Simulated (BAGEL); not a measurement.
**UHF/3-21G (density fitting with qzvpp-jkfit) run of CH3BCl (SMILES C[B]Cl)**

What is the vertical ionisation energy of CH3BCl at UHF/3-21G (density fitting with qzvpp-jkfit)? 

The calculation is run with BAGEL 1.2.2.

8 further runs of the same task are left out: 5 that didn't finish, 3 set aside as unsound or not needed.

**1. The system as given**

CH3BCl has 6 atoms, charge 0, and is taken as a doublet. As SMILES, `C[B]Cl`. Geometry: relaxed at PBE0-D4/def2-TZVP.

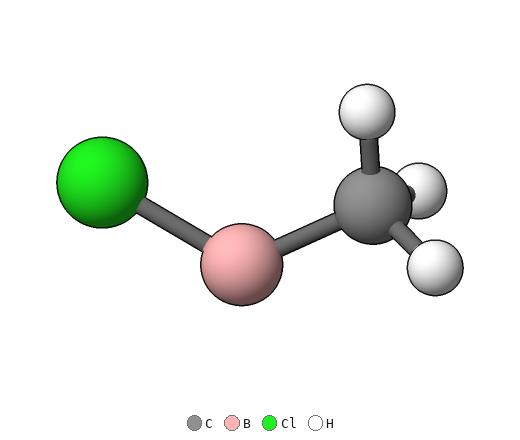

The structure, seen from a chosen angle (carbon grey, boron pink, chlorine green, hydrogen white).

**2. The energy at UHF/3-21G (density fitting with qzvpp-jkfit)**

job.json

```json
{ "bagel": [

{
  "title": "molecule",
  "basis": "3-21g",
  "df_basis": "qzvpp-jkfit",
  "angstrom": true,
  "geometry": [
    { "atom": "C", "xyz": [   -0.289900,    0.325200,   -0.312400 ] },
    { "atom": "B", "xyz": [    0.195300,   -1.059500,    0.167700 ] },
    { "atom": "Cl", "xyz": [    1.467800,   -1.355700,    1.297800 ] },
    { "atom": "H", "xyz": [   -1.073500,    0.641700,    0.390700 ] },
    { "atom": "H", "xyz": [    0.494200,    1.088800,   -0.289700 ] },
    { "atom": "H", "xyz": [   -0.752000,    0.295400,   -1.300400 ] }
  ]
},
{
  "title": "uhf",
  "nopen": 1
},
{
  "title": "print",
  "file": "orbitals.molden",
  "orbitals": true
}

]}
```

Run with:

```
BAGEL_NUM_THREADS=1 BAGEL job.json > job.out
```

Output:

```text
* using 1 threads per process

  ===============================================================
  ===============================================================

  *** Geometry ***

  { "atom" : "C", "xyz" : [     -0.547832,      0.614539,     -0.590350 ] },
  { "atom" : "B", "xyz" : [      0.369064,     -2.002165,      0.316907 ] },
  { "atom" : "Cl", "xyz" : [      2.773740,     -2.561902,      2.452487 ] },
  { "atom" : "H", "xyz" : [     -2.028621,      1.212637,      0.738316 ] },
  { "atom" : "H", "xyz" : [      0.933903,      2.057534,     -0.547454 ] },
  { "atom" : "H", "xyz" : [     -1.421074,      0.558225,     -2.457400 ] },

  Number of auxiliary basis functions:      332

  Since a DF basis is specified, we compute 2- and 3-index integrals:
    o Being stored without compression. Storage requirement is 0.004 GB

  Number of basis functions:       37
  Number of electrons      :       31

    * METHOD: MOLECULE                             0.08

  *** Open-shell HF ***

  === Nuclear Repulsion ===
    76.0293517167

      * DIIS with orbital gradients will be used.

  === UHF iteration (3-21g) ===
      0       -521.14841048          0.03618253           0.03
      1       -521.20654872          0.01169008           0.02
      2       -521.21463051          0.00447318           0.02
      3       -521.21605839          0.00160120           0.02
      4       -521.21660902          0.00034122           0.02
      5       -521.21667087          0.00008980           0.02
      6       -521.21667770          0.00003691           0.02
      7       -521.21667947          0.00001739           0.02
      8       -521.21668004          0.00001020           0.03
      9       -521.21668018          0.00000599           0.02
     10       -521.21668021          0.00000217           0.02
     11       -521.21668022          0.00000083           0.02
     12       -521.21668022          0.00000042           0.02
     13       -521.21668023          0.00000023           0.02
     14       -521.21668023          0.00000009           0.02
     15       -521.21668023          0.00000004           0.02
     16       -521.21668023          0.00000002           0.03
     17       -521.21668023          0.00000001           0.03
     18       -521.21668023          0.00000001           0.03
    * SCF iteration converged.

    * S^2 (UHF) is 0.7529

    * Permanent dipole moment:
           (    0.505211,    -0.519544,     0.419497) a.u.

    * METHOD: UHF                                  0.51

    * METHOD: PRINT                                0.00

  ===============================================================
```

Run time: 0.77 s. Hardware: 1 thread of Intel Xeon Platinum 8375C at 2.90GHz (Ice Lake), shared host; peak memory 0.08 GiB.

**3. The singlet cation at the same level**

input.json

```json
{ "bagel" : [

{
  "title" : "molecule",
  "basis" : "3-21g",
  "df_basis" : "qzvpp-jkfit",
  "angstrom" : true,
  "geometry" : [
    { "atom" : "C", "xyz" : [   -0.289900,    0.325200,   -0.312400 ] },
    { "atom" : "B", "xyz" : [    0.195300,   -1.059500,    0.167700 ] },
    { "atom" : "Cl", "xyz" : [    1.467800,   -1.355700,    1.297800 ] },
    { "atom" : "H", "xyz" : [   -1.073500,    0.641700,    0.390700 ] },
    { "atom" : "H", "xyz" : [    0.494200,    1.088800,   -0.289700 ] },
    { "atom" : "H", "xyz" : [   -0.752000,    0.295400,   -1.300400 ] }
  ]
},
{ "title" : "hf", "charge" : 1 },
{ "title" : "print", "file" : "orbitals.molden", "orbitals" : true }

]}
```

Run with:

```
BAGEL_NUM_THREADS=1 BAGEL input.json > input.out
```

Output:

```text
* using 1 threads per process

  ===============================================================
  ===============================================================

  *** Geometry ***

  { "atom" : "C", "xyz" : [     -0.547832,      0.614539,     -0.590350 ] },
  { "atom" : "B", "xyz" : [      0.369064,     -2.002165,      0.316907 ] },
  { "atom" : "Cl", "xyz" : [      2.773740,     -2.561902,      2.452487 ] },
  { "atom" : "H", "xyz" : [     -2.028621,      1.212637,      0.738316 ] },
  { "atom" : "H", "xyz" : [      0.933903,      2.057534,     -0.547454 ] },
  { "atom" : "H", "xyz" : [     -1.421074,      0.558225,     -2.457400 ] },

  Number of auxiliary basis functions:      332

  Since a DF basis is specified, we compute 2- and 3-index integrals:
    o Being stored without compression. Storage requirement is 0.004 GB

  Number of basis functions:       37
  Number of electrons      :       31

    * METHOD: MOLECULE                             0.11

  *** RHF ***

  === Nuclear Repulsion ===
    76.0293517167

      * DIIS with orbital gradients will be used.

  === RHF iteration (3-21g) ===
      0       -520.82688453          0.02114645           0.01
      1       -520.89976901          0.00977724           0.01
      2       -520.91414366          0.00200641           0.01
      3       -520.91508680          0.00050374           0.01
      4       -520.91514862          0.00015651           0.01
      5       -520.91515566          0.00005236           0.01
      6       -520.91515674          0.00002111           0.01
      7       -520.91515696          0.00000626           0.01
      8       -520.91515698          0.00000118           0.01
      9       -520.91515698          0.00000037           0.01
     10       -520.91515698          0.00000014           0.01
     11       -520.91515698          0.00000004           0.01
     12       -520.91515698          0.00000001           0.01
    * SCF iteration converged.

    * Permanent dipole moment:
           (    1.239434,    -0.059001,     1.023805) a.u.

    * METHOD: HF                                   0.25

    * METHOD: PRINT                                0.00

  ===============================================================
```

It took 0.58 s on 1 thread of Intel Xeon Platinum 8375C at 2.90GHz (Ice Lake), shared host; peak memory 0.08 GiB.

**4. Outcome**

Level: UHF/3-21G (density fitting with qzvpp-jkfit).

| quantity | value |
| --- | --- |
| doublet CH3BCl: total energy | -521.21668 Eh |
| doublet CH3BCl: dipole moment | 2.13 D |
| doublet CH3BCl: ⟨S²⟩ | 0.753 |
| singlet cation: total energy | -520.91516 Eh |
| singlet cation: HOMO energy | -19.87 eV |
| singlet cation: LUMO energy | -7.01 eV |
| singlet cation: HOMO–LUMO gap | 12.86 eV |
| vertical ionisation energy (to the singlet cation) | 8.205 eV |

Removing an electron at fixed nuclei costs 8.20 eV (189 kcal/mol). Only the singlet of the ionised species was computed; a triplet could lie lower.
